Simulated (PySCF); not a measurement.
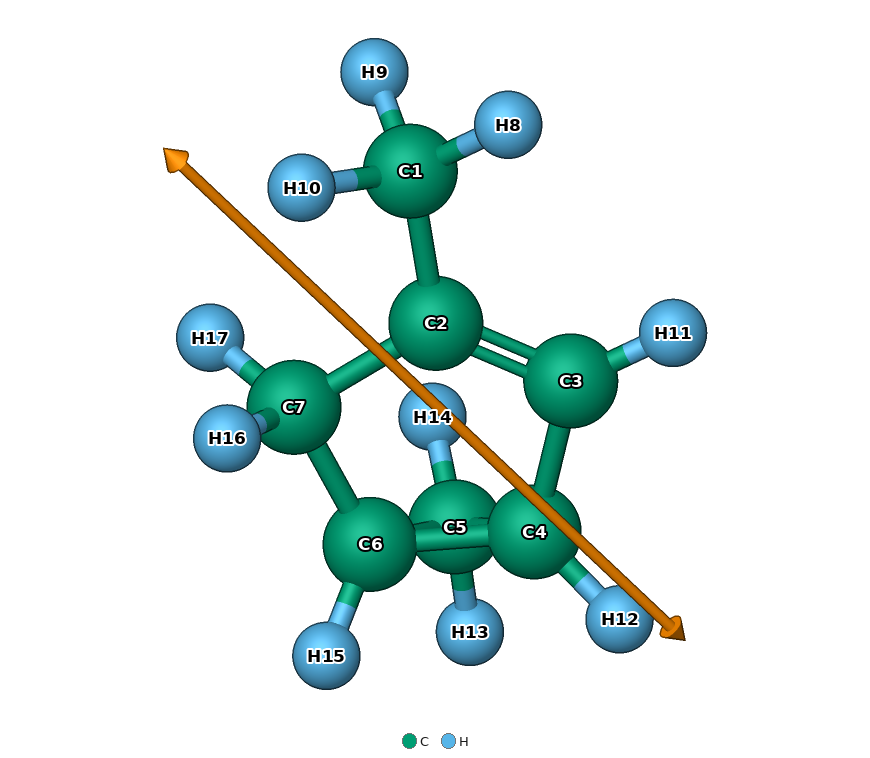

The double arrow shows the direction of the transition dipole to excited singlet state 1 (its length means nothing). Geometry: a distorted geometry made from a computed GFN2-xTB structure, not a minimum. Level of theory: TDDFT ωB97X-D/def2-SVPD, vertical, gas phase, core orbitals frozen in the response (PySCF 2.14.0).

> Where does the transition lie, and how strong is it?

6.21 eV (200 nm), oscillator strength 0.21, mainly HOMO → LUMO (weight 0.96); transition dipole 2.97 D.

Run time: the TDDFT wB97X-D/def2-SVPD run behind this (17 atoms in its input) took 37 s of wall time on one thread of Arm Neoverse V1, with a peak memory of 0.92 GiB. The host was shared, so the time is rough.
